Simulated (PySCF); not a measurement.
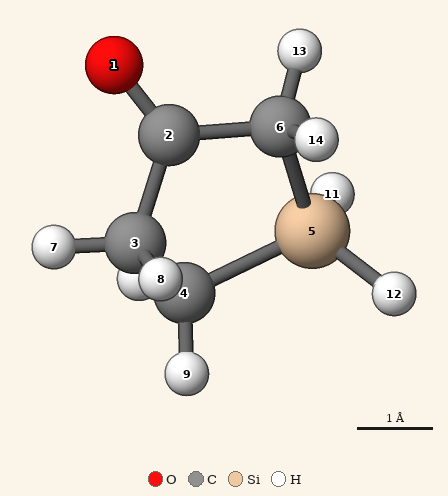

Figure 1. The structure as given in the input (ball-and-stick view, seen at a tilt; atoms are numbered from 1 in the order of the input).

## Geometry relaxation of C₄H₈OSi

C₄H₈OSi, computed with B3LYP-D3(BJ)/def2-SVP geometry optimisation from the GFN2-xTB point and Hessian, gas phase (PySCF 2.14.0).

## The input
```
{"job": {"xc": "B3LYP", "basis": "def2-SVP", "kind": "refine"}, "charge": 0, "multiplicity": 1}
O      2.477170     0.459704     0.312296
C      1.340450     0.297112    -0.047488
C      0.738135    -1.047771    -0.397161
C     -0.620781    -1.168076     0.298346
Si    -1.333967     0.603885     0.328694
C      0.321014     1.400933    -0.172251
H      1.422308    -1.851784    -0.122356
H      0.604470    -1.071271    -1.481796
H     -1.249324    -1.898123    -0.208379
H     -0.472960    -1.534669     1.314650
H     -1.784386     1.019468     1.656472
H     -2.375397     0.818811    -0.679333
H      0.636901     2.272274     0.397382
H      0.295688     1.699035    -1.221242
```

The first line tells a small driver script what to run in PySCF; the rest is the geometry in Å.

Launched with:
```bash
OMP_NUM_THREADS=1 python <driver script> task.json out
```

## The program's output
```
step      E/eV     max force
  0    -14197.16056   0.7704
  1    -14197.21897   0.1679
  2    -14197.22081   0.0469
  3    -14197.22107   0.0121
```

## Trajectory as extended XYZ (Å, eV, eV/Å), 4 frames, from step=0 to step=3
```
14
Properties=species:S:1:pos:R:3:forces:R:3 step=0 energy=-14197.16056
O     2.4772    0.4597    0.3123    0.4370   0.0440   0.1750
C     1.3404    0.2971   -0.0475    0.1500  -0.1090  -0.1120
C     0.7381   -1.0478   -0.3972    0.0020  -0.1520   0.2190
C    -0.6208   -1.1681    0.2983   -0.1820   0.0280  -0.1300
Si   -1.3340    0.6039    0.3287    0.6720  -0.2870  -0.2440
C     0.3210    1.4009   -0.1723   -0.3640   0.2880   0.3300
H     1.4223   -1.8518   -0.1224    0.2720  -0.1710  -0.0030
H     0.6045   -1.0713   -1.4818   -0.0160  -0.0170  -0.4260
H    -1.2493   -1.8981   -0.2084   -0.3420  -0.2430  -0.1180
H    -0.4730   -1.5347    1.3146   -0.0240  -0.0660   0.4260
H    -1.7844    1.0195    1.6565   -0.2310   0.1620   0.4330
H    -2.3754    0.8188   -0.6793   -0.4030   0.0960  -0.2610
H     0.6369    2.2723    0.3974    0.1350   0.3250   0.1850
H     0.2957    1.6990   -1.2212   -0.1060   0.1020  -0.4750
14
Properties=species:S:1:pos:R:3:forces:R:3 step=1 energy=-14197.21897
O     2.5126    0.4618    0.2560   -0.0770  -0.0120  -0.0310
C     1.3603    0.3004   -0.0682    0.1270   0.0220   0.0810
C     0.7484   -1.0666   -0.3866    0.0410  -0.0530  -0.1030
C    -0.6307   -1.1884    0.2944   -0.0120  -0.0250   0.0530
Si   -1.3175    0.5966    0.3189   -0.1410   0.0560   0.0720
C     0.3283    1.4272   -0.1561   -0.0140   0.0050  -0.0810
H     1.4612   -1.8549   -0.1031   -0.0100   0.0110  -0.0080
H     0.6288   -1.1106   -1.4868    0.0100  -0.0050   0.0350
H    -1.2838   -1.9159   -0.2093   -0.0080   0.0160  -0.0060
H    -0.5075   -1.5404    1.3334   -0.0130   0.0370  -0.0210
H    -1.8360    1.0156    1.6544    0.0580  -0.0300  -0.0040
H    -2.4029    0.8378   -0.6775    0.0620  -0.0180  -0.0360
H     0.6626    2.2970    0.4248   -0.0120   0.0100   0.0130
H     0.2756    1.7398   -1.2165   -0.0110  -0.0140   0.0360
14
Properties=species:S:1:pos:R:3:forces:R:3 step=2 energy=-14197.22081
O     2.5014    0.4610    0.2931    0.0450   0.0070   0.0110
C     1.3582    0.3015   -0.0565   -0.0330  -0.0060  -0.0140
C     0.7492   -1.0654   -0.3916    0.0010  -0.0020  -0.0100
C    -0.6318   -1.1870    0.2912   -0.0010  -0.0130   0.0070
Si   -1.3190    0.5991    0.3270    0.0090  -0.0050  -0.0280
C     0.3250    1.4267   -0.1642    0.0110   0.0060   0.0010
H     1.4604   -1.8557   -0.1110   -0.0050   0.0010   0.0030
H     0.6307   -1.1025   -1.4909    0.0000   0.0010   0.0080
H    -1.2886   -1.9106   -0.2145    0.0080   0.0130   0.0050
H    -0.5094   -1.5385    1.3297   -0.0020   0.0070  -0.0140
H    -1.8072    1.0038    1.6758   -0.0150   0.0060  -0.0160
H    -2.3911    0.8414   -0.6822   -0.0060   0.0010   0.0310
H     0.6561    2.3083    0.4017   -0.0050  -0.0080  -0.0040
H     0.2653    1.7174   -1.2296   -0.0080  -0.0090   0.0200
14
Properties=species:S:1:pos:R:3:forces:R:3 step=3 energy=-14197.22107
O     2.5073    0.4607    0.2792   -0.0010   0.0010   0.0000
C     1.3605    0.3004   -0.0600   -0.0050  -0.0010  -0.0020
C     0.7496   -1.0663   -0.3917   -0.0040   0.0050   0.0070
C    -0.6307   -1.1863    0.2926   -0.0020  -0.0010  -0.0030
Si   -1.3201    0.5987    0.3239    0.0110  -0.0040   0.0030
C     0.3262    1.4258   -0.1596   -0.0010   0.0020   0.0020
H     1.4598   -1.8569   -0.1104    0.0020  -0.0020   0.0000
H     0.6300   -1.1048   -1.4906    0.0000  -0.0010  -0.0030
H    -1.2874   -1.9110   -0.2104    0.0000  -0.0010   0.0010
H    -0.5073   -1.5339    1.3318    0.0000   0.0000   0.0010
H    -1.8187    1.0072    1.6676   -0.0010  -0.0010  -0.0010
H    -2.3931    0.8392   -0.6834    0.0000   0.0020  -0.0010
H     0.6566    2.3037    0.4115    0.0000   0.0020  -0.0010
H     0.2666    1.7231   -1.2226    0.0010   0.0010  -0.0020
```

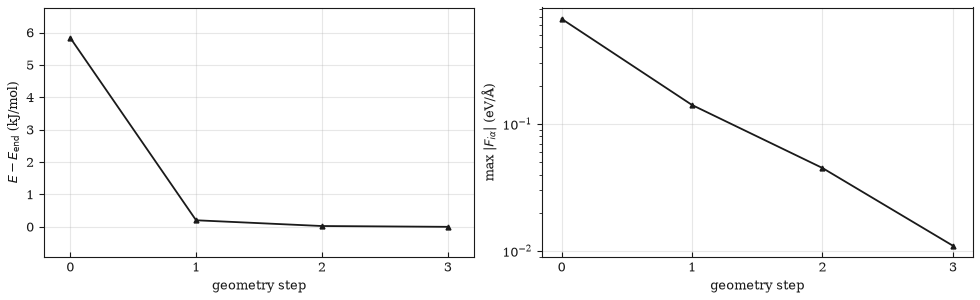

Figure 2. Progress of the relaxation, step by step (steps are counted from 0).

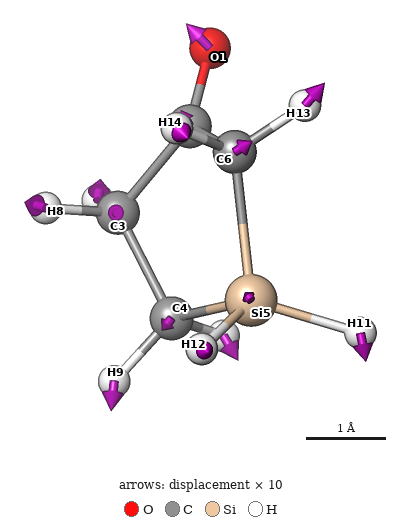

Figure 3. The starting structure with the displacements as pink arrows, magnified 10 times (ball-and-stick view, seen at a tilt). The two geometries are laid on each other by the best rigid fit. The largest move after the best rigid fit is that of O1, 0.045 Å. By element the largest moves are O 0.045 Å, H 0.043 Å, C 0.028 Å, Si 0.016 Å. Among the contacts that change: Si5–H11 1.462 → 1.490 Å, Si5–H12 1.465 → 1.491 Å, C2–C3 1.515 → 1.533 Å, C3–C4 1.531 → 1.545 Å. Among the angles that change: H11–Si5–H12 111.3° → 108.9°, Si5–C6–H14 110.3° → 108.3°. Over 3 geometry steps the energy falls by 5.84 kJ/mol. The largest force component goes from 0.67 to 0.011 eV/Å. (Atoms are counted from 1 in the order of the input.)

## Summary

- outcome: converged
- total energy: −521.738255 hartree
- hardware: 1 CPU thread, shared host
- wall time: 42 s
- peak memory: 0.56 GiB

Hardware: one thread of Intel Xeon Platinum 8488C. The machine was shared with other jobs.
